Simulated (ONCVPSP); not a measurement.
**Pseudopotential generation, with input and output: La**

- system: lanthanum (La, Z = 57), core [Kr] 4d10, reference valence 5s2 5p6 5d1 (an ion of charge +2), valence charge 11.
- method: ONCV potential, PBE, scalar-relativistic, made with ONCVPSP 4.0.1

**Input file**
```
# ATOM AND REFERENCE CONFIGURATION
# atsym  z   nc   nv     iexc    psfile
  La 57.00    9    3        4      upf
#
#   n    l    f
    1    0    2.00
    2    0    2.00
    2    1    6.00
    3    0    2.00
    3    1    6.00
    3    2   10.00
    4    0    2.00
    4    1    6.00
    4    2   10.00
    5    0    2.00
    5    1    6.00
    5    2    1.00
#
# PSEUDOPOTENTIAL AND OPTIMIZATION
# lmax
    3
#
#   l,   rc,      ep,       ncon, nbas, qcut
    0    2.45    0.00    4    8    6.10
    1    2.80    0.00    4    8    5.70
    2    4.00    0.00    4    9    3.60
    3    3.00    0.23    4    7    4.10
#
# LOCAL POTENTIAL
# lloc, lpopt,  rc(5),   dvloc0
    4    5    1.75    4.00
#
# VANDERBILT-KLEINMAN-BYLANDER PROJECTORs
# l, nproj, debl
    0    3    3.80
    1    1    0.70
    2    2    3.90
    3    3    2.80
#
# MODEL CORE CHARGE
# icmod, fcfact, rcfact
    3    1.75    1.45
#
# LOG DERIVATIVE ANALYSIS
# epsh1, epsh2, depsh
   -3.00    5.00    0.02
#
# OUTPUT GRID
# rlmax, drl
    6.00    0.01
#
# TEST CONFIGURATIONS
# ncnf
    4
# nvcnf
#   n    l    f
    4
    5    0    2.00
    5    1    6.00
    5    2    1.00
    6    0    2.00
#
    4
    5    0    2.00
    5    1    6.00
    5    2    1.00
    6    0    1.00
#
    3
    5    0    2.00
    5    1    6.00
    5    2    0.00
#
    4
    5    0    2.00
    5    1    6.00
    5    2    1.00
    6    1    2.00
#
```

Launched with:
```bash
oncvpsp.x < La.dat > La.out
```

**The program's output (extracts)**
```
ONCVPSP  (Optimized Norm-Conservinng Vanderbilt PSeudopotential)
scalar-relativistic version 4.0.1

#   n    l    f        energy (Ha)
    1    0    2.00    -1.4246023E+03
    2    0    2.00    -2.2717599E+02
    2    1    6.00    -2.0364930E+02
    3    0    2.00    -4.8959114E+01
    3    1    6.00    -4.1447534E+01
    3    2   10.00    -3.0658918E+01
    4    0    2.00    -1.0260304E+01
    4    1    6.00    -7.8177160E+00
    4    2   10.00    -4.2837668E+00
    5    0    2.00    -1.8934071E+00
    5    1    6.00    -1.2832043E+00
    5    2    1.00    -5.4013122E-01

Reference configufation results
  iterations    22
  all-electron total energy (Ha)   -8.49266590D+03

Begin loop to  construct optimized pseudo wave functions
and semi-local pseudopoentials for all angular momenta

WARNING wellstate: moderately localized bound state found for n= 6 l=  0
WARNING scattering state with energy  0.05000000
WARNING will be used for the first projector

   Wellstate for l =  0  n =  7
     eigenvalue =   0.0500
     asymptotic potential =   0.5500
     half-point radius =  6.0201

   Wellstate for l =  0  n =  9
     eigenvalue =   3.8500
     asymptotic potential =   4.3500
     half-point radius =  4.1608

Calculating optimized projector #   1

 for l=   0

    Fraction of norm inside rc  0.947368
    Optimizing pswf for qcut=   6.09 a_B^-1,  ecut=  18.57 Ha
    Residual kinetic energy error=  2.48D-08 Ha

    Energy error per electron        Cutoff
         Ha          eV             Ha
         0.01000     0.27211        8.00
         0.00100     0.02721       10.68
         0.00010     0.00272       12.83
         0.00001     0.00027       14.66

Calculating optimized projector #   2

 for l=   0

    Fraction of norm inside rc  0.097360
    Optimizing pswf for qcut=   6.09 a_B^-1,  ecut=  18.57 Ha
    Residual kinetic energy error=  6.69D-08 Ha

    Energy error per electron        Cutoff
         Ha          eV             Ha
         0.01000     0.27211        7.29
         0.00100     0.02721       10.59
         0.00010     0.00272       13.06
         0.00001     0.00027       15.16

Calculating optimized projector #   3

 for l=   0

    Fraction of norm inside rc  0.081630
    Optimizing pswf for qcut=   6.09 a_B^-1,  ecut=  18.57 Ha
    Residual kinetic energy error=  2.04D-05 Ha

    Energy error per electron        Cutoff
         Ha          eV             Ha
         0.01000     0.27211       11.22
         0.00100     0.02721       14.54
         0.00010     0.00272       17.01
         0.00001     0.00027       21.52

Calculating optimized projector #   1

 for l=   1

    Fraction of norm inside rc  0.937129
    Optimizing pswf for qcut=   5.70 a_B^-1,  ecut=  16.25 Ha
    Residual kinetic energy error=  1.08D-08 Ha

    Energy error per electron        Cutoff
         Ha          eV             Ha
         0.01000     0.27211        3.62
         0.00100     0.02721        5.37
         0.00010     0.00272        9.60
         0.00001     0.00027       11.76

   Wellstate for l =  2  n = 11
     eigenvalue =   3.3599
     asymptotic potential =   3.8599
     half-point radius =  7.1226

Calculating optimized projector #   1

 for l=   2

    Fraction of norm inside rc  0.912081
    Optimizing pswf for qcut=   3.60 a_B^-1,  ecut=   6.47 Ha
    Residual kinetic energy error=  2.49D-06 Ha

    Energy error per electron        Cutoff
         Ha          eV             Ha
         0.01000     0.27211        3.52
         0.00100     0.02721        4.60
         0.00010     0.00272        5.29
         0.00001     0.00027        6.03

Calculating optimized projector #   2

 for l=   2

    Fraction of norm inside rc  0.136577
    Optimizing pswf for qcut=   3.60 a_B^-1,  ecut=   6.47 Ha
    Residual kinetic energy error=  1.46D-03 Ha

    Energy error per electron        Cutoff
         Ha          eV             Ha
         0.01000     0.27211        5.37
         0.00100     0.02721        8.71
         0.00010     0.00272       22.67
         0.00001     0.00027       29.22

WARNING wellstate: localized bound state found for n= 4 l= 3
WARNING this state with energy -0.62356236
WARNING will be used for the first projector

   Wellstate for l =  3  n =  8
     eigenvalue =   2.1764
     asymptotic potential =   2.6764
     half-point radius =  5.6219

   Wellstate for l =  3  n = 10
     eigenvalue =   4.9764
     asymptotic potential =   5.4764
     half-point radius =  5.3548

Calculating optimized projector #   1

 for l=   3

    Fraction of norm inside rc  0.982938
    Optimizing pswf for qcut=   4.10 a_B^-1,  ecut=   8.39 Ha
    Residual kinetic energy error=  2.94D-02 Ha

    Energy error per electron        Cutoff
         Ha          eV             Ha
         0.01000     0.27211       13.64
         0.00100     0.02721       22.23
         0.00010     0.00272       29.65
         0.00001     0.00027       46.50

Calculating optimized projector #   2

 for l=   3

    Fraction of norm inside rc  0.157712
    Optimizing pswf for qcut=   4.10 a_B^-1,  ecut=   8.39 Ha
    Residual kinetic energy error=  3.91D-01 Ha

    Energy error per electron        Cutoff
         Ha          eV             Ha
         0.01000     0.27211       28.86
         0.00100     0.02721       35.48
         0.00010     0.00272       49.52
         0.00001     0.00027       81.33

Calculating optimized projector #   3

 for l=   3

    Fraction of norm inside rc  0.115259
    Optimizing pswf for qcut=   4.10 a_B^-1,  ecut=   8.39 Ha
    Residual kinetic energy error=  1.22D+00 Ha

    Energy error per electron        Cutoff
         Ha          eV             Ha
         0.01000     0.27211       37.15
         0.00100     0.02721       45.49
         0.00010     0.00272       64.06
         0.00001     0.00027      101.34

Construct Vanderbilt / Kleinmman-Bylander projectors

B matrix Hermiticity error, ll=   0
   1   2   -1.4390E-04
   1   3   -3.9283E-04
   2   3   -1.3598E-04

  Orthonormal projector coefficients  5.4413E+00 -1.1479E+00  2.9525E-01

B matrix Hermiticity error, ll=   2
   1   2   -1.4488E-04

  Orthonormal projector coefficients  2.7057E+00  5.3246E-01

B matrix Hermiticity error, ll=   3
   1   2   -2.0708E-04
   1   3   -3.4976E-04
   2   3   -1.0261E-04

  Orthonormal projector coefficients -7.2331E+01 -6.6482E+00 -2.1663E+00

Model core correction analysis
  based on d2Exc/dn_idn_j

d2excae - all-electron derivatives

   -2.643613D-02   -2.315186D-02   -1.191560D-02
   -2.315185D-02   -2.321166D-02   -1.634390D-02
   -1.191503D-02   -1.634365D-02   -2.311908D-02

d2excps - pseudofunction derivatives with no core correction

   -3.316294D-02   -2.752705D-02   -1.220358D-02
   -2.752788D-02   -2.536693D-02   -1.633936D-02
   -1.220290D-02   -1.633869D-02   -2.490225D-02

rms 2nd derivative error    3.189092E-03

rmatch, rhocmatch    1.2148    3.2243

Teter function model core charge with specified parameters

d2excps - pseudofunction derivatives with core correction

   -2.728029D-02   -2.348149D-02   -1.153486D-02
   -2.348168D-02   -2.259538D-02   -1.587310D-02
   -1.153404D-02   -1.587253D-02   -2.477880D-02

rms 2nd derivative error    7.301606E-04

Pseudoatom total energy  -31.262874

Diagnostic tests using Vanderbilt-Kleinman-Bylander pseudopotentials
  1 or more projectors used as specified by nproj input data

   l    rcore       rmatch      e in        delta e   norm test  slope test

   0   2.4607116   2.5354241  -1.8934071  -0.0000011   1.0001331   1.0001283
   0   2.4607116   2.5354241   0.0500000   0.0000064   1.0001123   1.0001123
   0   2.4607116   2.5354241   3.8500000   0.0000435   1.0004182   1.0004182

   1   2.8068312   2.8920527  -1.2832043  -0.0000002   0.9999989   0.9999993

   2   4.0187884   4.1408075  -0.5401312  -0.0000002   0.9998862   0.9998892
   2   4.0187884   4.1408075   3.3598688   0.0969358   2.1935524   2.1935524

   3   3.0157273   3.1072913  -0.6235624  -0.0000003   0.9994457   0.9994500
run_diag: lschvkbbe ERROR   2   6   3  60  2.17643763E+00  2.44408140E+00
   3   3.0157273   3.1072913   2.1764376   0.2676438   5.1241947   0.8472569
run_diag: lschvkbbe ERROR   3   7   3  60  4.97643763E+00  4.93739015E+00
   3   3.0157273   3.1072913   4.9764376  -0.0390475   2.6706932   2.5098064

 Testing for bound ghosts
   n   l    E NL Schr. Eq   E Basis Diag.   E Cutoff

   1   0       -1.893408       -1.893407     57.96

   2   1       -1.283205       -1.283169     28.49

   3   2       -0.540131       -0.540122     27.54

       3                      -56.293358     42.94  WARNING - GHOST(-)
   4   3       -0.623563       -0.623538     42.94

 Testing for highly-localized positive-energy ghosts
       l    <radius>/rc     E Basis Diag.   E Cutoff

       0        0.396448        6.444590     57.96  WARNING - GHOST(+)

       2        0.931930        3.457200     27.54  WARNING - GHOST(+)

       3        0.499520        5.087457     42.94  WARNING - GHOST(+)

       3        0.553909       17.979626     42.94  WARNING - GHOST(+)

Test configuration 0

   n   l     f        eae           eps        diff
   1   0  2.0000-1424.60227329
   2   0  2.0000 -227.17598930
   2   1  6.0000 -203.64930187
   3   0  2.0000  -48.95911438
   3   1  6.0000  -41.44753351
   3   2 10.0000  -30.65891751
   4   0  2.0000  -10.26030449
   4   1  6.0000   -7.81771601
   4   2 10.0000   -4.28376684
   5   0  2.0000   -1.89340706   -1.89340818   -1.12D-06
   5   1  6.0000   -1.28320432   -1.28320451   -1.94D-07
   5   2  1.0000   -0.54013122   -0.54013143   -2.04D-07

    Total energies and differences
      AE_ref= -8.49266590D+03  AE_tst= -8.49266590D+03  dif=  0.00D+00
      PS_ref= -3.12628736D+01  PS_tst= -3.12628736D+01  dif= -2.13D-14
      PSP excitation error=  2.13D-14

Test configuration 1

   n   l     f        eae           eps        diff
   1   0  2.0000-1424.13117956
   2   0  2.0000 -226.70673945
   2   1  6.0000 -203.17998646
   3   0  2.0000  -48.48997445
   3   1  6.0000  -40.97839441
   3   2 10.0000  -30.18982646
   4   0  2.0000   -9.79216496
   4   1  6.0000   -7.34978495
   4   2 10.0000   -3.81635258
   5   0  2.0000   -1.43043826   -1.42475637    5.68D-03
   5   1  6.0000   -0.82320022   -0.81849427    4.71D-03
   5   2  1.0000   -0.11356961   -0.11015553    3.41D-03
   6   0  2.0000   -0.13522399   -0.13410092    1.12D-03

    Total energies and differences
      AE_ref= -8.49266590D+03  AE_tst= -8.49328529D+03  dif= -6.19D-01
      PS_ref= -3.12628736D+01  PS_tst= -3.18803589D+01  dif= -6.17D-01
      PSP excitation error= -1.90D-03

Test configuration 2

   n   l     f        eae           eps        diff
   1   0  2.0000-1424.34753378
   2   0  2.0000 -226.92230502
   2   1  6.0000 -203.39558312
   3   0  2.0000  -48.70554481
   3   1  6.0000  -41.19396476
   3   2 10.0000  -30.40536611
   4   0  2.0000  -10.00745267
   4   1  6.0000   -7.56500342
   4   2 10.0000   -4.03138876
   5   0  2.0000   -1.64426872   -1.64041860    3.85D-03
   5   1  6.0000   -1.03637706   -1.03309103    3.29D-03
   5   2  1.0000   -0.31269927   -0.31063720    2.06D-03
   6   0  1.0000   -0.30662357   -0.30537958    1.24D-03

    Total energies and differences
      AE_ref= -8.49266590D+03  AE_tst= -8.49306604D+03  dif= -4.00D-01
      PS_ref= -3.12628736D+01  PS_tst= -3.16623527D+01  dif= -3.99D-01
      PSP excitation error= -6.62D-04

Test configuration 3

   n   l     f        eae           eps        diff
   1   0  2.0000-1424.99408185
   2   0  2.0000 -227.57172634
   2   1  6.0000 -204.04483573
   3   0  2.0000  -49.35267904
   3   1  6.0000  -41.84109470
   3   2 10.0000  -31.05301443
   4   0  2.0000  -10.64986060
   4   1  6.0000   -8.20691037
   4   2 10.0000   -4.67240672
   5   0  2.0000   -2.26616219   -2.25900892    7.15D-03
   5   1  6.0000   -1.64429282   -1.63893789    5.35D-03

    Total energies and differences
      AE_ref= -8.49266590D+03  AE_tst= -8.49196951D+03  dif=  6.96D-01
      PS_ref= -3.12628736D+01  PS_tst= -3.05688899D+01  dif=  6.94D-01
      PSP excitation error=  2.40D-03

Test configuration 4

   n   l     f        eae           eps        diff
   1   0  2.0000-1424.21135359
   2   0  2.0000 -226.78652017
   2   1  6.0000 -203.25969855
   3   0  2.0000  -48.57007474
   3   1  6.0000  -41.05848256
   3   2 10.0000  -30.26988683
   4   0  2.0000   -9.87212493
   4   1  6.0000   -7.42965267
   4   2 10.0000   -3.89601400
   5   0  2.0000   -1.50922163   -1.50119605    8.03D-03
   5   1  6.0000   -0.90046664   -0.89334827    7.12D-03
   5   2  1.0000   -0.17452959   -0.16997141    4.56D-03
   6   1  2.0000   -0.08392660   -0.08391286    1.37D-05

    Total energies and differences
      AE_ref= -8.49266590D+03  AE_tst= -8.49310719D+03  dif= -4.41D-01
      PS_ref= -3.12628736D+01  PS_tst= -3.17068344D+01  dif= -4.44D-01
      PSP excitation error=  2.67D-03
```

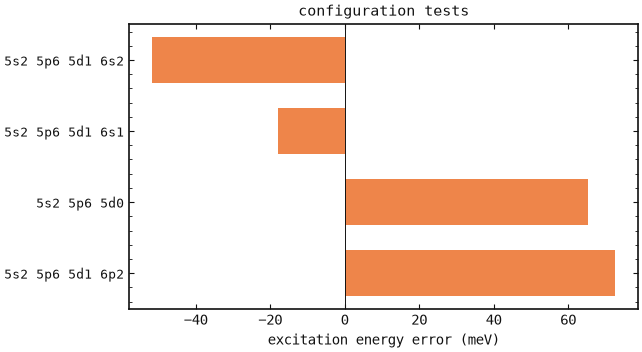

Figure 1. Errors, all-electron minus pseudo, of the energies of valence configurations relative to the unpolarised reference 5s2 5p6 5d1.

- Worst configuration: 5s2 5p6 5d1 6p2 (neutral): the error is +73 meV on an all-electron energy of -12.01 eV relative to the reference, or 0.61 %.
- Configurations within 10 meV and within 50 meV: 0 and 1 of 4.
- Errors in meV: 5s2 5p6 5d1 6s2: -52; 5s2 5p6 5d1 6s1: -18; 5s2 5p6 5d0: +65; 5s2 5p6 5d1 6p2: +73. The potential isn't sound: its ghost test gives GHOST(-) flagged for f at -1531.8 eV; GHOST(+) flagged for s at 175.4 eV, d at 94.1 eV, f at 138.4 eV (flags above 300 eV left out).

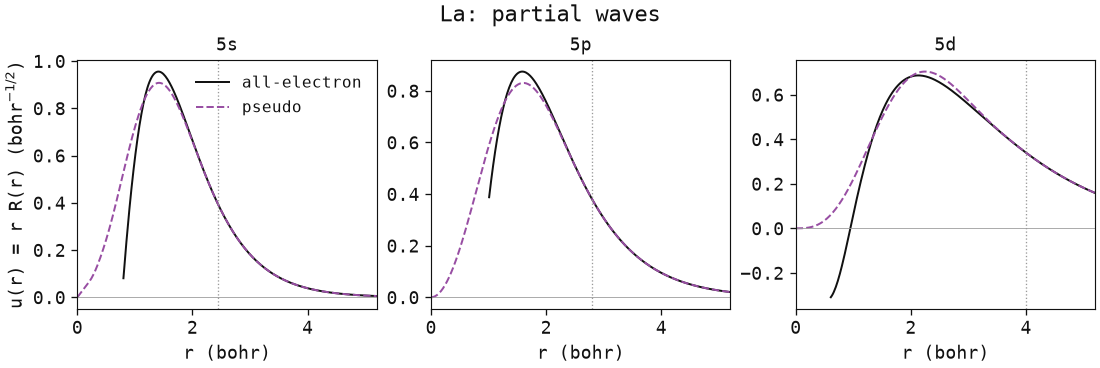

Figure 2. All-electron valence functions (solid) with their pseudo partners (dashed). Dotted lines mark the matching radii. The innermost oscillations of some all-electron curves aren't drawn. Pseudo-waves: 5s has no node; 5p has no node; 5d has no node.

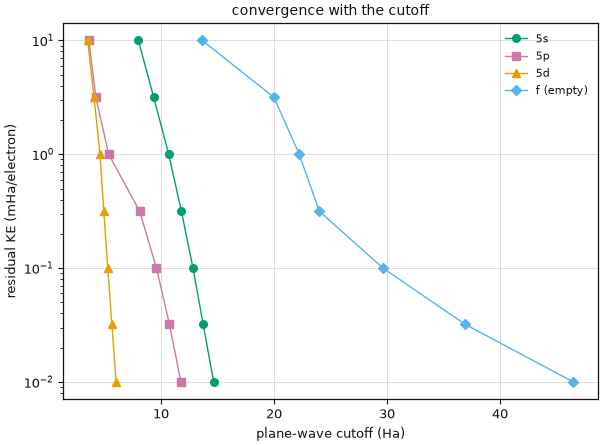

Figure 3. Residual kinetic energy of the pseudo-waves (the first of each channel, and further valence shells) beyond the plane-wave cutoff, as the generator prints it.

- Hardest wave at 1 mHa per electron: f (empty), with rc = 3.00 bohr and qcut = 4.1 1/bohr. The optimisation minimises, but can't always remove, the kinetic energy above qcut²/2 = 8.4 Ha, and a larger rc would as a rule soften the wave at some cost in transferability.
- Cutoffs for the occupied states: 11 Ha for 1 mHa and 13 Ha for 0.1 mHa per electron. The first is set by 5s.
- Cutoffs for 1 mHa per electron: f (empty): 22 Ha; 5s: 11 Ha; 5p: 5.4 Ha; 5d: 4.6 Ha.

**Key numbers**

- outcome: generated, with a ghost state
- cutoffs needed: 11 Ha and 13 Ha (the cutoffs at which the residual kinetic energy of the hardest occupied pseudo-wave falls to 1 and 0.1 mHa per electron); the channels without a valence shell are harder: f needs 22 Ha for 1 mHa
- ghost test: GHOST(-) flagged for f at -1531.8 eV; GHOST(+) flagged for s at 175.4 eV, d at 94.1 eV, f at 138.4 eV (flags above 300 eV left out)
- largest excitation error: +73 meV (all-electron minus pseudo) for 5s2 5p6 5d1 6p2, out of 4 test configurations
- rms error of d²Exc/dni dnj: 3.19 mHa without and 0.73 mHa with the model core
- range over which the phases arctan(r R′/R) at the test radius agree within 0.05 rad (a looser test near the poles than one of phase shifts): s: over the whole range computed; p: up to about -0.3 Ha; d: between about -0.6 and -0.4 Ha; f: not judged, since its reference level lies on a steep step
- hardware: 1 CPU thread, shared host
- wall time: 5.7 s

**Remarks**

The potential has a bound ghost state, so it can't be used as it stands. Warnings of the program, in the generation or the tests: wellstate: localized bound state found for n= 4 l= 3; wellstate: moderately localized bound state found for n= 6 l= 0.
